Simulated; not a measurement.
# ZrC/GaN/ZrC, plane by plane

A film of GaN between ZrC on both sides, with empty space beyond the electrodes. The picture shows the structure after relaxing the atoms with PBE.

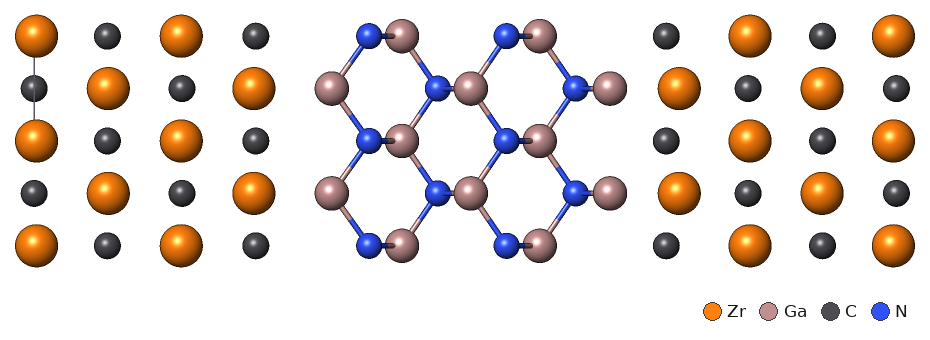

GaN has the zinc-blende structure here. Left to right the picture shows four planes of ZrC, nine planes that each hold Ga or N, and four planes of ZrC. From its first to its last plane the GaN film measures 8.84 Å. Next to it the electrodes' nearest planes stand 2.45 Å away on the left and 1.99 Å on the right. To share one net in the plane, the materials are stretched (+) or compressed (−) along the interface: GaN by +3.5 %.

```
plane         atoms  distance to the next (Å)
    1  1 C and 1 Zr                      2.30
    2  1 C and 1 Zr                      2.34
    3  1 C and 1 Zr                      2.33
    4  1 C and 1 Zr                      2.45
    5          1 Ga                      1.19
    6           1 N                      1.04
    7          1 Ga                      1.14
    8           1 N                      1.05
    9          1 Ga                      1.14
   10           1 N                      1.05
   11          1 Ga                      1.14
   12           1 N                      1.09
   13          1 Ga                      1.99
   14  1 C and 1 Zr                      2.42
   15  1 C and 1 Zr                      2.33
   16  1 C and 1 Zr                      2.31
   17  1 C and 1 Zr
```

Cost of the run (relaxation of atoms, PBE, Zr8Ga5C8N4, 25 atoms, k-mesh 8×8×1, cutoff 420 eV): 5.4 min of wall time on 4 threads of Arm Neoverse V1, shared host.
